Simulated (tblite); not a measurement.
Molecular dynamics, with input and output: C5H5Al (part 1 of 2)

- system: C5H5Al, SMILES C#[C][Al]([CH3])[C]#C
- method: GFN2-xTB Langevin dynamics, gas phase (tblite 0.8.0)

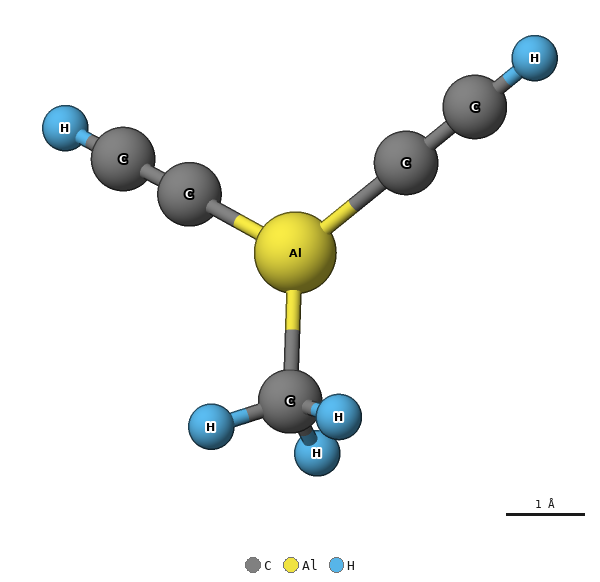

The input geometry (ball-and-stick view, seen at a tilt). Sticks mark near contacts. Bond lengths as drawn: Al–C 1.95 to 1.99 Å, C–C 1.21 Å and C–H 1.06 to 1.10 Å.

**Input**
```
{"job": {"kind": "md", "xc": "GFN2-xTB", "basis": "xTB", "temperature": 600, "steps": 2000, "every": 50}, "charge": 0, "multiplicity": 1}
C      1.686046     2.608362     0.405487
C      1.038901     1.602158     0.214539
Al    -0.023242    -0.000046    -0.094449
C     -1.997139     0.116526    -0.292166
C      0.885234    -1.718896    -0.203395
C      1.449524    -2.788911    -0.266627
H      2.252178     3.483480     0.572872
H     -2.478014    -0.858646    -0.152599
H     -2.302894     0.475012    -1.281230
H     -2.446663     0.804789     0.432709
H      1.941492    -3.721157    -0.321185
```

The first line tells a small driver script what to run in tblite; the rest is the geometry in Å.

Machine: 1 CPU thread, shared host.

Launch command:
```bash
OMP_NUM_THREADS=1 python <driver script> task.json out
```

**Log**
```
t/fs     T/K      E/eV
    0.0   526.4   -384.81155
   25.0   487.0   -384.58136
   50.0   403.2   -384.26760
   75.0   277.7   -384.26530
  100.0   474.3   -384.54931
  125.0   509.3   -384.33548
  150.0   537.1   -384.07498
  175.0   465.9   -384.21379
  200.0   524.4   -384.30078
  225.0   397.5   -384.19739
  250.0   481.1   -384.17561
  275.0   380.7   -384.04674
  300.0   612.5   -384.11536
  325.0   781.6   -384.08706
  350.0   743.7   -383.99947
  375.0   732.1   -384.41349
  400.0   591.9   -384.04875
  425.0   598.2   -384.13382
  450.0   590.7   -384.13321
  475.0   511.7   -383.99352
  500.0   483.9   -384.02190
  525.0   633.3   -384.03737
  550.0   578.9   -384.06489
  575.0   831.8   -384.33681
  600.0   670.6   -384.08204
  625.0   654.8   -384.02105
  650.0   666.6   -383.77709
  675.0   654.0   -383.83505
  700.0   574.4   -384.06262
  725.0   748.7   -384.24056
  750.0   761.9   -384.22686
  775.0   682.3   -384.25252
  800.0   884.0   -384.15741
  825.0   642.5   -384.00634
  850.0   817.5   -384.09247
  875.0   751.6   -384.29912
  900.0   829.9   -384.43485
  925.0   682.5   -384.12209
  950.0   655.4   -383.99425
  975.0   770.3   -383.95691
 1000.0   625.9   -383.76651
```

**Trajectory as extended XYZ (Å, eV, eV/Å), 41 frames, from step=0 to step=40**
```
11
Properties=species:S:1:pos:R:3:forces:R:3 step=0 time_fs=0.0 energy=-384.81155 temperature=526.4
C     1.6860    2.6084    0.4055    0.0010  -0.0035   0.0002
C     1.0389    1.6022    0.2145   -0.0024   0.0060   0.0012
Al   -0.0232    0.0000   -0.0944    0.0046   0.0042   0.0015
C    -1.9971    0.1165   -0.2922   -0.0026  -0.0046   0.0008
C     0.8852   -1.7189   -0.2034   -0.0029   0.0022   0.0030
C     1.4495   -2.7889   -0.2666    0.0026  -0.0017   0.0013
H     2.2522    3.4835    0.5729    0.0041  -0.0047  -0.0016
H    -2.4780   -0.8586   -0.1526   -0.0046  -0.0059   0.0016
H    -2.3029    0.4750   -1.2812   -0.0032   0.0053  -0.0049
H    -2.4467    0.8048    0.4327   -0.0016   0.0029  -0.0006
H     1.9415   -3.7212   -0.3212    0.0050  -0.0001  -0.0026
11
Properties=species:S:1:pos:R:3:forces:R:3 step=1 time_fs=25.0 energy=-384.58136 temperature=487.0
C     1.5775    2.6357    0.4113   -0.0130  -0.2056  -0.0723
C     1.1225    1.5344    0.2013   -0.3027  -0.0414   0.0141
Al   -0.0636    0.0172   -0.0554    1.2726  -0.5867  -0.0050
C    -1.9920    0.1274   -0.2116   -1.8360  -0.5622   0.7204
C     0.9012   -1.7312   -0.1859    0.1890  -1.7285  -0.2082
C     1.3069   -2.8938   -0.2958   -0.7000   2.4173   0.3621
H     2.0575    3.5502    0.5656    0.2182   0.3846   0.0851
H    -2.3405   -0.9500    0.0078    0.3039   1.0122  -0.7180
H    -2.3728    0.4649   -1.2042    0.1275  -0.4462   0.5295
H    -2.6071    0.6916    0.5519    0.7339  -0.1317  -0.6166
H     1.7596   -3.8432   -0.3130    0.0066  -0.1119  -0.0912
11
Properties=species:S:1:pos:R:3:forces:R:3 step=2 time_fs=50.0 energy=-384.26760 temperature=403.2
C     1.5542    2.5616    0.5494    1.1107   1.8118   0.8439
C     1.1751    1.4895    0.1415   -0.9613  -0.6969  -0.0896
Al   -0.0800   -0.0500   -0.0338   -1.4042   1.7561   0.1781
C    -2.1624    0.0256   -0.0461    0.8700   1.2947   1.0408
C     0.7541   -1.6763   -0.2541    1.0744  -2.3078  -0.1711
C     1.1306   -2.8320   -0.3126   -0.5923   1.4996   0.0154
H     2.0548    3.4849    0.9235   -0.7920  -1.4149  -0.6977
H    -2.9051   -0.7613    0.0820    0.3195  -0.2564  -0.7665
H    -2.3242    0.7019   -0.9162   -0.4578  -0.5464   0.2910
H    -2.4262    0.6598    0.8530    0.3755  -0.0135  -0.5712
H     1.4125   -3.8108   -0.4351    0.4576  -1.1264  -0.0731
11
Properties=species:S:1:pos:R:3:forces:R:3 step=3 time_fs=75.0 energy=-384.26530 temperature=277.7
C     1.6159    2.3535    0.6812   -1.3102  -1.9996  -0.9333
C     1.0459    1.3824    0.2171    0.3608   0.8922   0.2244
Al   -0.2644    0.0173   -0.0779    0.9169  -1.7744   0.3691
C    -2.2392    0.1595    0.1473    0.3120  -0.0146  -0.1223
C     0.7094   -1.8642   -0.3764   -0.6803   0.2072   0.1199
C     1.1219   -3.0142   -0.4105    0.2249   0.0799  -0.1340
H     2.0788    3.1764    1.0340    1.1034   1.6087   0.6867
H    -2.4029   -0.8916   -0.0445   -0.3405  -0.8382  -0.3043
H    -2.6676    0.6897   -0.7085   -0.2784   0.1572   0.0939
H    -2.8240    0.3489    1.0534    0.3165   0.3961  -0.1294
H     1.5884   -4.0072   -0.4890   -0.6251   1.2856   0.1293
11
Properties=species:S:1:pos:R:3:forces:R:3 step=4 time_fs=100.0 energy=-384.54931 temperature=474.3
C     1.7090    2.1717    0.7463    1.8638   2.1117   0.8175
C     0.9799    1.3220    0.3139   -1.0789  -1.1924  -0.4152
Al   -0.2824   -0.1668   -0.0951   -0.2992   1.4217   0.1247
C    -2.2574    0.1469    0.1176    0.3678  -0.1632   0.3482
C     0.5147   -1.8615   -0.3837   -0.3310   0.5617   0.0199
C     1.1285   -2.8865   -0.4802    0.2148  -0.9827  -0.2075
H     2.4149    2.9777    1.0709   -1.2094  -1.3682  -0.5233
H    -2.9375   -0.6990   -0.0363    0.1284   0.0114  -0.0682
H    -2.7676    1.0497   -0.2157    0.1521   0.0664  -0.2546
H    -2.1804    0.2736    1.2120   -0.2427  -0.0221   0.1583
H     1.4928   -3.8490   -0.6431    0.4345  -0.4443   0.0004
11
Properties=species:S:1:pos:R:3:forces:R:3 step=5 time_fs=125.0 energy=-384.33548 temperature=509.3
C     1.7816    1.9539    0.7011   -3.1618  -2.5217  -0.8399
C     0.8325    1.1925    0.4270    2.9206   2.5230   0.6481
Al   -0.3798   -0.1744   -0.1004    0.6411  -1.6238   0.1477
C    -2.2529    0.1561    0.0885   -1.3970  -0.8044  -1.4220
C     0.4241   -1.9292   -0.4363    1.2068  -1.3344  -0.4530
C     1.1840   -2.8825   -0.6233   -0.6226   1.7948   0.2737
H     2.5088    2.6059    1.0283    0.7350   0.6326   0.2306
H    -3.0970   -0.5093   -0.3528    1.2112   0.9784   1.0288
H    -2.2808    1.0875   -0.4768   -0.4382   0.5345  -0.1278
H    -2.3830    0.4312    1.1192   -0.6099  -0.0331   0.4792
H     2.0043   -3.5416   -0.7733   -0.4854  -0.1459   0.0346
11
Properties=species:S:1:pos:R:3:forces:R:3 step=6 time_fs=150.0 energy=-384.07498 temperature=537.1
C     1.8534    1.6746    0.6832    2.7192   1.1058   0.6044
C     0.7680    1.2198    0.4729   -1.9171  -1.9065  -0.7031
Al   -0.4677   -0.3479   -0.0431   -0.0423   1.5120   0.5107
C    -2.4690    0.2629    0.0690    0.6651  -2.9511  -0.9157
C     0.4622   -2.0722   -0.5038   -1.9804   2.4493   0.6514
C     1.2843   -2.8842   -0.7937    1.4790  -2.2145  -0.4191
H     2.8219    2.1380    0.9127   -1.2328  -0.3798  -0.2668
H    -2.8611   -0.7257   -0.5043    0.1531   1.4199   1.2874
H    -2.8472    1.0338   -0.5495    0.0587   0.9790  -0.7164
H    -2.9739    0.3863    1.0265    0.1174  -0.4498   0.0372
H     1.8573   -3.7691   -0.9600   -0.0200   0.4355  -0.0700
11
Properties=species:S:1:pos:R:3:forces:R:3 step=7 time_fs=175.0 energy=-384.21379 temperature=465.9
C     1.8731    1.4093    0.6772   -0.5293   0.2119   0.0898
C     0.7641    0.9783    0.3877    1.3037   0.7842   0.5426
Al   -0.5696   -0.3400    0.0080   -0.1430  -1.2272  -0.7808
C    -2.5097   -0.0297   -0.0340   -0.6992   2.1725   0.1059
C     0.4541   -1.9379   -0.4886    1.3280  -1.8873  -0.2256
C     1.2284   -2.8774   -0.7133   -0.9547   1.9636   0.0585
H     2.7615    1.9412    0.9787   -0.5704  -0.4538  -0.3174
H    -3.5025   -0.2405   -0.5230    1.1392  -0.4180   0.5527
H    -2.3114    1.0484   -0.4108   -0.0732  -0.7037   0.0239
H    -2.6982    0.2601    1.0382   -0.2502  -0.5180  -0.3463
H     2.0179   -3.5166   -1.0500   -0.5508   0.0760   0.2967
11
Properties=species:S:1:pos:R:3:forces:R:3 step=8 time_fs=200.0 energy=-384.30078 temperature=524.4
C     1.8425    1.2886    0.5532    0.8937   0.5352   0.0729
C     0.7188    0.9003    0.3899   -1.2818  -0.6341  -0.2335
Al   -0.6494   -0.4497   -0.0487    1.9083   1.5342   0.6555
C    -2.4608    0.0189   -0.0556   -2.6984   0.5897  -0.4490
C     0.4239   -1.9548   -0.3470   -0.8680   0.4204   0.0469
C     1.0995   -2.9054   -0.5953    0.8768  -1.9560  -0.3747
H     2.7677    1.7716    0.6778    0.1990   0.0483   0.0973
H    -2.9778   -0.7175   -0.7527    0.0245   0.7440   0.6102
H    -2.7261    1.0633   -0.3666    0.4861  -0.6142  -0.4621
H    -3.0040    0.0381    0.9011    0.1055  -0.6737   0.0943
H     1.5652   -3.8334   -0.7679    0.3541   0.0061  -0.0578
11
Properties=species:S:1:pos:R:3:forces:R:3 step=9 time_fs=225.0 energy=-384.19739 temperature=397.5
C     1.9132    1.1656    0.4361    2.9294   1.0872   0.9135
C     0.7413    0.9178    0.2788    0.2071   0.4817  -0.1361
Al   -0.6022   -0.3424   -0.1512   -1.1832  -1.5743   0.3276
C    -2.6501    0.0174   -0.0883   -0.0817   1.0717   0.4674
C     0.3853   -2.1287   -0.1954   -0.1798  -0.3094  -0.7790
C     0.9549   -3.1524   -0.5582   -0.8485   2.0738   0.6704
H     2.9774    1.5315    0.7151   -2.4829  -0.8223  -0.7321
H    -3.4289   -0.6879   -0.4192    0.4932  -0.0420  -0.0310
H    -2.9544    1.0222   -0.5395    0.5089  -0.9453   0.3204
H    -2.8565    0.1729    1.0199    0.2785  -0.1912  -0.8722
H     1.6280   -3.9071   -0.7719    0.3590  -0.8298  -0.1489
11
Properties=species:S:1:pos:R:3:forces:R:3 step=10 time_fs=250.0 energy=-384.17561 temperature=481.1
C     2.0637    1.1667    0.3598   -6.3494  -1.2499  -1.4081
C     0.8628    0.9997    0.1086    1.1212  -0.8812   0.2449
Al   -0.6629   -0.4015   -0.1255    2.3133   0.0934   0.3831
C    -2.5806   -0.0315   -0.0764   -0.1956   0.0384  -0.3008
C     0.1658   -2.2599   -0.2627    0.1205   0.4001  -0.3418
C     0.8436   -3.2307   -0.5643   -0.9984  -0.4211   0.0913
H     2.9822    1.3610    0.5988    4.0610   1.0383   0.9628
H    -3.1473   -0.9614   -0.2113   -0.1417   0.0964   0.0961
H    -2.8746    0.6596   -0.8633   -0.0684   0.0326  -0.5341
H    -2.9259    0.4946    0.8036   -0.0838  -0.1318   0.6120
H     1.0974   -4.2627   -0.7770    0.2214   0.9849   0.1945
11
Properties=species:S:1:pos:R:3:forces:R:3 step=11 time_fs=275.0 energy=-384.04674 temperature=380.7
C     1.9569    1.1303    0.2004    5.8838   3.1996   0.1652
C     0.8521    0.7264    0.1197   -0.8283   0.7158   0.2944
Al   -0.5037   -0.4428    0.0304   -3.5248  -1.1623  -0.9129
C    -2.4590   -0.0447   -0.1586    0.6196  -1.1167   0.7472
C    -0.0255   -2.2064   -0.4515    0.0318  -0.5611   0.1548
C     0.5894   -3.2406   -0.5552    0.7241  -0.2611  -0.0130
H     2.9392    1.7464    0.2050   -2.1658  -1.5538   0.0382
H    -2.8679   -1.0857   -0.1566   -0.0640   0.5582  -0.0010
H    -2.7624    0.4296   -1.0558   -0.0741   0.2783  -1.1439
H    -2.9510    0.5297    0.6009   -0.3390   0.1658   0.7669
H     1.2692   -4.0398   -0.6693   -0.2632  -0.2627  -0.0961
11
Properties=species:S:1:pos:R:3:forces:R:3 step=12 time_fs=300.0 energy=-384.11536 temperature=612.5
C     2.1823    1.2441    0.2650   -1.8182  -0.9923   0.0648
C     1.0572    0.7514    0.2490    0.1294  -0.5233  -0.2243
Al   -0.6044   -0.6029    0.0136    1.6962   0.3252   0.2912
C    -2.4943   -0.0040   -0.1177    1.3033  -0.0511  -0.9015
C     0.0191   -2.4625   -0.4518   -1.0401   2.3101   0.6636
C     0.7159   -3.4235   -0.6038    0.7375  -2.4018  -1.0543
H     3.1575    1.6247    0.3504    0.0849   0.2195  -0.0348
H    -3.3209   -0.6547   -0.3258   -0.4429  -0.4009   0.1983
H    -2.1630    0.3333   -1.1313   -0.3191   0.1358  -0.2158
H    -2.8000    0.9131    0.3362   -0.3260   0.4767   0.6072
H     1.0600   -4.3852   -0.9778   -0.0049   0.9020   0.6056
11
Properties=species:S:1:pos:R:3:forces:R:3 step=13 time_fs=325.0 energy=-384.08706 temperature=781.6
C     2.1207    1.1422    0.4569   -1.9662  -0.9531  -0.4189
C     1.1004    0.4790    0.2377    1.2314   0.7816   0.4154
Al   -0.5337   -0.6933   -0.0679    0.0484   0.5673  -0.4353
C    -2.5012    0.2037   -0.1614    2.5152   0.8299   1.0586
C     0.1152   -2.5878   -0.2778    1.4785  -2.5184  -1.7922
C     0.7243   -3.5811   -0.7705   -2.1703   4.1357   2.3661
H     2.9335    1.8129    0.6204   -0.2346  -0.3816  -0.0619
H    -3.1300   -0.5602    0.1979   -1.1543  -0.9326   0.3037
H    -2.9040    0.6720   -1.0541    0.1051  -0.0697  -0.0114
H    -2.4462    0.9864    0.6779   -0.1271  -0.6885  -1.0153
H     1.4330   -4.3366   -0.7875    0.2740  -0.7707  -0.4087
11
Properties=species:S:1:pos:R:3:forces:R:3 step=14 time_fs=350.0 energy=-383.99947 temperature=743.7
C     1.8656    1.0207    0.4672    2.6160   2.0075   0.9657
C     1.1016    0.1899    0.1279   -2.0076  -1.5503  -1.0517
Al   -0.4937   -0.7764   -0.1750    1.3125  -1.4548   0.3055
C    -2.1406    0.1444   -0.0041    1.0708   2.2490  -1.6294
C     0.2048   -2.5980   -0.2361   -1.6863   3.5726   1.4525
C     0.5594   -3.6145   -0.7114    0.6228  -4.0171  -2.3870
H     2.7479    1.5055    0.7429    0.3126   0.5554   0.1676
H    -2.7183   -0.2676    0.7262   -1.8468  -0.9062   2.0441
H    -2.7236    0.3439   -0.8877   -0.5415  -0.0232  -0.4486
H    -1.7689    1.1632    0.3145   -0.3471  -0.6183   0.0457
H     0.6283   -4.5282   -1.2638    0.4948   0.1854   0.5358
11
Properties=species:S:1:pos:R:3:forces:R:3 step=15 time_fs=375.0 energy=-384.41349 temperature=732.1
C     1.8899    1.1378    0.5955   -0.5278  -1.1750  -0.7472
C     1.2140    0.2023    0.1519    0.8907   1.7266   0.7708
Al   -0.3701   -0.9404   -0.1481   -0.4100   1.0936   0.7721
C    -2.0840    0.1687    0.1392   -0.4450  -0.3368  -0.8791
C     0.0594   -2.7978   -0.3306    0.0823  -1.6068  -1.0419
C     0.3564   -3.8970   -0.7970    0.4844   0.9004   1.1118
H     2.6043    1.9019    0.8824   -0.6699  -0.7009  -0.2031
H    -2.4593    0.2127    1.1826    0.2429  -0.0522  -0.5488
H    -2.9944    0.0042   -0.5409    1.0682   0.0639   0.8559
H    -1.6965    1.1720   -0.1284   -0.1745  -0.1441   0.2205
H     0.8902   -4.8222   -0.8566   -0.5413   0.2312  -0.3111
11
Properties=species:S:1:pos:R:3:forces:R:3 step=16 time_fs=400.0 energy=-384.04875 temperature=591.9
C     1.9696    1.1868    0.6521    0.0411  -0.2430   0.1017
C     1.2201    0.3484    0.1915    0.2402  -0.1828   0.2433
Al   -0.2153   -0.9865   -0.0597    1.4424  -1.9957  -0.7158
C    -1.7912    0.0498    0.0711   -3.8620   0.1025   1.1769
C    -0.0887   -3.0659   -0.5294   -0.2707   3.9612   1.0341
C     0.2221   -4.2005   -0.7267   -0.2134  -1.8516  -0.7768
H     2.6685    1.8680    1.0729   -0.1983  -0.0500  -0.2452
H    -2.2047    0.1270    1.1667    0.5196  -0.4806  -1.4381
H    -2.7653   -0.2118   -0.5560    1.7959   0.5883   1.0171
H    -1.5216    1.0866   -0.0683    0.0750   0.4167  -0.5998
H     0.1306   -5.1772   -1.1123    0.4303  -0.2649   0.2026
11
Properties=species:S:1:pos:R:3:forces:R:3 step=17 time_fs=425.0 energy=-384.13382 temperature=598.2
C     2.0352    1.1097    0.6713   -0.5009  -0.0886  -0.3746
C     1.2484    0.3232    0.1946    0.1047  -1.2375   0.0424
Al   -0.0336   -1.1767   -0.0521   -0.5640   3.3489   0.3909
C    -1.6953   -0.0647    0.0256   -1.3740   0.6218   1.3029
C    -0.1241   -2.9565   -0.4879    0.2809  -4.2981  -0.4801
C    -0.0748   -4.1922   -0.5374    0.3083   2.0103   0.3182
H     2.5302    1.9900    0.8903    0.6720   0.6360   0.3710
H    -2.1862    0.2688    1.0110    0.7766  -0.9113  -0.7367
H    -2.5820   -0.4195   -0.5438    0.6302   0.2996  -0.0517
H    -1.3755    0.9354   -0.3089   -0.0572  -0.3400  -0.5883
H     0.1092   -5.2319   -0.5114   -0.2764  -0.0411  -0.1940
11
Properties=species:S:1:pos:R:3:forces:R:3 step=18 time_fs=450.0 energy=-384.13321 temperature=590.7
C     2.0946    1.1462    0.6026    1.0889  -0.6550   1.0008
C     1.5176    0.0807    0.3429    0.8325   1.9901   0.2811
Al    0.0294   -1.1159   -0.0929    0.0400  -1.5197  -0.2111
C    -1.7457   -0.2601   -0.0594    0.1179   1.3407  -0.2415
C    -0.0370   -3.1964   -0.3774    0.5107   2.9669   0.2396
C    -0.1662   -4.3871   -0.3391   -1.1579  -1.9200   0.0687
H     2.8698    1.8820    1.0672   -1.9900  -1.5532  -1.3384
H    -2.1496   -0.2515    0.9299   -0.0130  -0.0744   1.1756
H    -2.5814   -0.6468   -0.6047   -0.2855  -0.4175  -0.8570
H    -1.6837    0.8395   -0.2994    0.1006  -0.7392  -0.0540
H    -0.5984   -5.3782   -0.3257    0.7558   0.5813  -0.0637
11
Properties=species:S:1:pos:R:3:forces:R:3 step=19 time_fs=475.0 energy=-383.99352 temperature=511.7
C     2.2428    1.0518    0.6046   -1.4247  -2.6659  -0.5180
C     1.7298   -0.0323    0.4020   -1.0208  -0.5141  -0.3903
Al    0.1392   -1.2244   -0.1350   -0.2005   0.7085   0.6605
C    -1.8089   -0.4017   -0.2150    2.2062   1.2566  -2.4000
C     0.1456   -3.2044   -0.3122   -1.0815  -1.6036   0.2859
C    -0.2667   -4.3688   -0.1809    1.7522   1.6935  -0.2554
H     2.6006    1.9792    0.6005    1.3338   2.4921   0.3449
H    -2.3428   -0.7537    0.5787   -1.3031  -0.4779   2.4910
H    -2.2996   -0.8749   -1.0449   -0.1550  -0.6325  -0.8963
H    -2.0117    0.6824   -0.4395    0.4432  -0.7449   0.7250
H    -0.1508   -5.4324   -0.1118   -0.5500   0.4882  -0.0472
11
Properties=species:S:1:pos:R:3:forces:R:3 step=20 time_fs=500.0 energy=-384.02190 temperature=483.9
C     2.2976    0.8549    0.6059    2.0781   1.1245   1.3653
C     1.6945   -0.1893    0.4503    0.0607   0.5953  -0.0124
Al    0.2091   -1.2938   -0.0501    0.6236  -0.2107  -0.2150
C    -1.5341   -0.6473   -0.4973   -0.5066   2.4700  -0.8949
C     0.2173   -3.1696   -0.2718    0.7950   0.0746  -0.0169
C    -0.2484   -4.2697   -0.1294   -0.9505  -0.4427   0.1790
H     3.0938    1.5795    1.0128   -1.8395  -1.3472  -1.1366
H    -2.4289   -0.9147    0.0636    0.1088   0.3464   0.2854
H    -1.8552   -0.7226   -1.5529    0.2966  -0.2857   0.1996
H    -1.2921    0.5183   -0.4392   -0.8684  -1.5682   0.3050
H    -0.9257   -5.0580   -0.0148    0.2022  -0.7563  -0.0585
```

Run time: the tblite run behind this (11 atoms in its input) took 27 s (wall time) on one thread of Intel Xeon at 2.5 GHz, with a peak memory of 0.18 GiB. The machine was shared with other jobs, which can slow a run.
